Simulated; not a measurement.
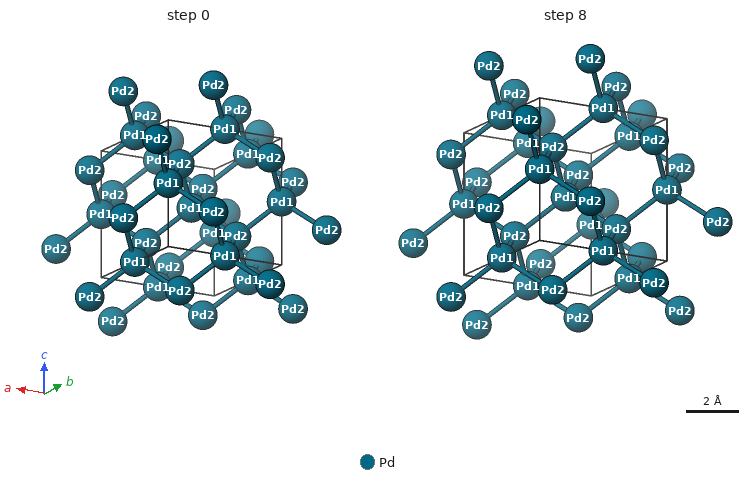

The structure of solid Pd (built on the diamond_227 type) (coarse preliminary run) before (left) and after (right) a relaxation, at one scale.

The picture is a ball-and-stick view of the conventional cell (4 times the calculation's cell), seen from a free direction. Lengths and directions refer to the drawn axes.

Case: diamond type (Fd-3m, No. 227).

Theory: DFT PBE, scalar-relativistic, plane waves, PAW.

The input:
```yaml
crystal:
  lattice:
    - [0.0, 2.5797633767, 2.5797633767]
    - [2.5797633767, 0.0, 2.5797633767]
    - [2.5797633767, 2.5797633767, 0.0]
  atoms:
    - { symbol: Pd, position: [0.5, 0.5, 0.5] }
    - { symbol: Pd, position: [0.75, 0.75, 0.75] }
basis:
  ecutwfc: 420
kpoints:
  mp_grid: { grid: [6, 6, 6] }
hamiltonian:
  xc: pbe
scf:
  occupations: { method: gaussian, width: 0.1 }
  lower_state_search: "off"
output:
  forces: true
  stress: true
  eigenvalues: true
relax:
  adjacent_minimum: "off"
  f_tol: 0.04
  max_steps: 70
  cell: { stress_tol: 0.4 }
```

Q: Describe what moved and what it gained.

A: No atom moves by more than 0.005 Å relative to the cell. The volume changes by +42.4 %, with a = b = c 5.160 → 5.805 Å (+12.5 %). Among the contacts that change: Pd1–Pd2 2.234 → 2.514 Å. The space group stays Fd-3m (No. 227). After 6 accepted moves (8 points after the start) the energy has fallen by 958 meV per atom. All forces vanish by symmetry, so only the cell relaxes. Pressure: 60.96 GPa at the start and 0.08 GPa at the end. The SCF was repeated twice at an unchanged geometry on a basis and grid sized afresh for the cell, which shifted the energy by 21.0 meV per atom at most.

Run time: the PBE cell relaxation behind this (2 atoms in its input) took 9.2 s of wall time on one thread (processor not recorded). The program was a development build.
